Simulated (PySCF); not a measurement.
NMR shielding calculation of C₂H₁₂BPSi₂

C₂H₁₂BPSi₂, SMILES CB(C[SiH3])P[SiH3], computed with GIAO PBE0/pcSseg-1 NMR shielding, non-relativistic, gas phase (PySCF 2.14.0).

The geometry comes from this level: GFN2-xTB. Figures and captions count atoms from 1; the log counts them from 0 in places.

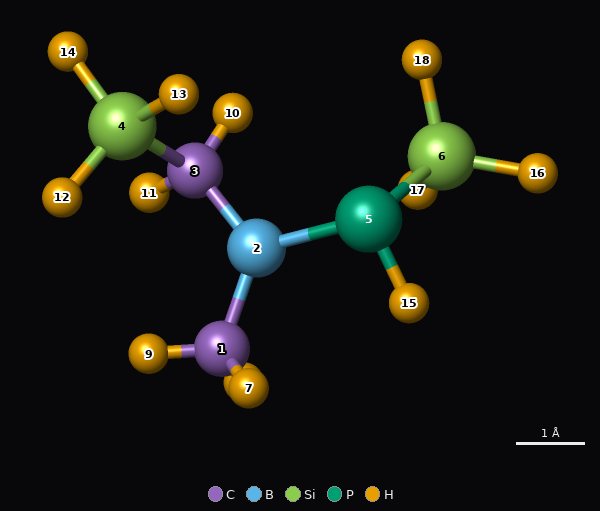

**Figure 1.** The structure as given in the input (ball-and-stick view, seen at a tilt; atoms are numbered from 1 in the order of the input). Bond lengths as drawn: B–C 1.56 to 1.58 Å, B–P 1.88 Å, C–H 1.09 Å, C–Si 1.91 Å, H–P 1.38 Å, H–Si 1.46 to 1.47 Å and P–Si 2.22 Å.

## Input
```
{"job": {"kind": "nmr", "xc": "PBE0", "basis": "pcSseg-1"}, "charge": 0, "multiplicity": 1}
C     -0.091433    -0.933414    -2.305499
B      0.030890    -0.321136    -0.853721
C     -0.931396     0.815112    -0.391028
Si    -2.512921     0.045049     0.360946
P      1.243329    -1.050638     0.383122
Si     2.531402     0.686301     0.890502
H      0.169625    -1.990681    -2.345593
H      0.600185    -0.422982    -2.978659
H     -1.086054    -0.814237    -2.732922
H     -0.502571     1.458250     0.379975
H     -1.246202     1.458857    -1.213791
H     -3.229353    -0.721615    -0.662080
H     -2.174666    -0.826979     1.485502
H     -3.367895     1.143932     0.823476
H      2.105072    -1.688975    -0.490102
H      3.840303     0.145299     1.252620
H      2.713617     1.677500    -0.178141
H      1.899309     1.346675     2.034214
```

The first line tells a small driver script what to run in PySCF; the rest is the geometry in Å.

Command:
```bash
OMP_NUM_THREADS=1 python <driver script> task.json out
```

## The program's output
```
coarse grid: 15576 points
cycle   1  E = -1027.9836612628  dE =  1.444e-01  |g| = 4.418e-01  |ddm| = 3.681e+00
cycle   2  E = -1027.9634570335  dE =  2.020e-02  |g| = 5.086e-01  |ddm| = 9.219e-01
cycle   3  E = -1028.0353087724  dE = -7.185e-02  |g| = 5.106e-02  |ddm| = 5.854e-01
cycle   4  E = -1028.0360316588  dE = -7.229e-04  |g| = 2.386e-02  |ddm| = 1.101e-01
cycle   5  E = -1028.0362046594  dE = -1.730e-04  |g| = 2.719e-03  |ddm| = 3.448e-02
cycle   6  E = -1028.0362062674  dE = -1.608e-06  |g| = 7.908e-04  |ddm| = 4.245e-03
final grid: 133872 points
cycle   7  E = -1028.0673989760  dE = -2.568e-05  |g| = 7.259e-03  |ddm| = 2.798e-02
cycle   8  E = -1028.0673905883  dE =  8.388e-06  |g| = 8.985e-03  |ddm| = 1.561e-02
cycle   9  E = -1028.0674125994  dE = -2.201e-05  |g| = 6.348e-04  |ddm| = 9.949e-03
cycle  10  E = -1028.0674127201  dE = -1.207e-07  |g| = 1.562e-04  |ddm| = 1.113e-03
cycle  11  E = -1028.0674127272  dE = -7.137e-09  |g| = 3.248e-05  |ddm| = 2.093e-04
cycle  12  E = -1028.0674127275  dE = -2.678e-10  |g| = 5.591e-06  |ddm| = 5.080e-05
```

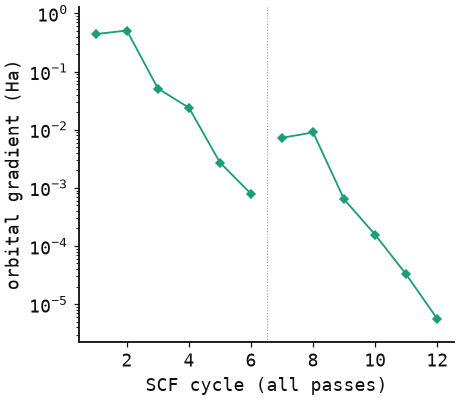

**Figure 2.** Convergence of the self-consistent field: orbital gradient against the SCF cycle. The dotted line marks the change from a coarse to the final integration grid. The first 6 cycles use a coarse grid, the final grid takes over at cycle 7, and the field converges after 12 cycles in all.

```
converged SCF energy = -1028.0674127275

GIAO shielding tensors (ppm)
atom      isotropic    diamagn.    paramagn.     s11        s22        s33       span
  0 C      169.020     252.085     -83.066    152.953    168.379    185.727     32.774
  1 B        9.602     195.041    -185.439    -61.192    -34.479    124.476    185.668
  2 C      166.329     258.691     -92.362    139.500    172.616    186.871     47.371
  3 Si     419.926     880.045    -460.118    384.178    409.430    466.171     81.992
  4 P      550.936     970.819    -419.883    480.610    496.272    675.925    195.315
  5 Si     436.107     880.260    -444.153    414.488    424.313    469.520     55.032
  6 H       30.388      31.205      -0.817     26.326     30.118     34.718      8.392
  7 H       30.688      30.417       0.270     27.210     28.637     36.216      9.006
  8 H       30.492      31.455      -0.963     26.278     29.727     35.470      9.191
  9 H       30.149      34.885      -4.736     25.436     30.250     34.763      9.327
 10 H       30.385      32.946      -2.561     27.295     28.009     35.852      8.557
 11 H       27.857      29.401      -1.545     24.193     26.614     32.764      8.570
 12 H       27.823      29.419      -1.596     23.807     27.395     32.268      8.461
 13 H       27.504      28.678      -1.174     24.296     24.908     33.308      9.013
 14 H       29.894      32.573      -2.679     24.249     28.371     37.061     12.812
 15 H       27.693      28.953      -1.260     23.982     25.254     33.843      9.861
 16 H       27.640      29.668      -2.028     23.775     26.250     32.894      9.119
 17 H       27.529      29.905      -2.376     24.127     25.732     32.727      8.600
```

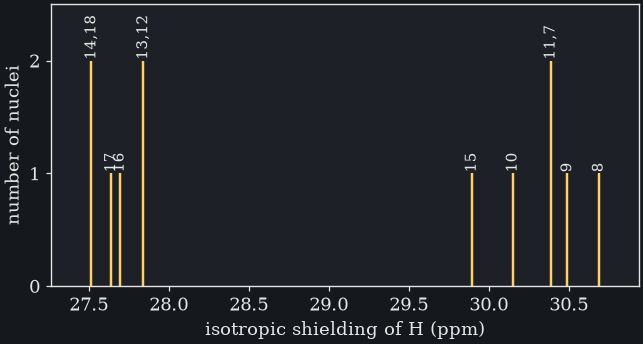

**Figure 3.** Isotropic shieldings of the hydrogen nuclei in this fixed geometry, labelled by atom number; shielding grows to the right, so chemical shift grows to the left. The least shielded is H14 (27.5 ppm), the most shielded H8 (30.7 ppm).

## Key numbers

| quantity | value |
| --- | --- |
| outcome | converged |
| total energy | −1028.067413 hartree |
| HOMO | −7.11 eV |
| LUMO | −1.09 eV |
| dipole moment | 1.32 D |
| isotropic shielding, C | 166.3 to 169.0 ppm |
| isotropic shielding, B | 9.6 ppm |
| isotropic shielding, Si | 419.9 to 436.1 ppm |
| isotropic shielding, P | 550.9 ppm |
| isotropic shielding, H | 27.5 to 30.7 ppm |
| hardware | 1 CPU thread, shared host |
| wall time | 25 s |
| peak memory | 0.84 GiB |

Hardware used: one thread of Arm Neoverse V1. The machine was shared with other jobs.
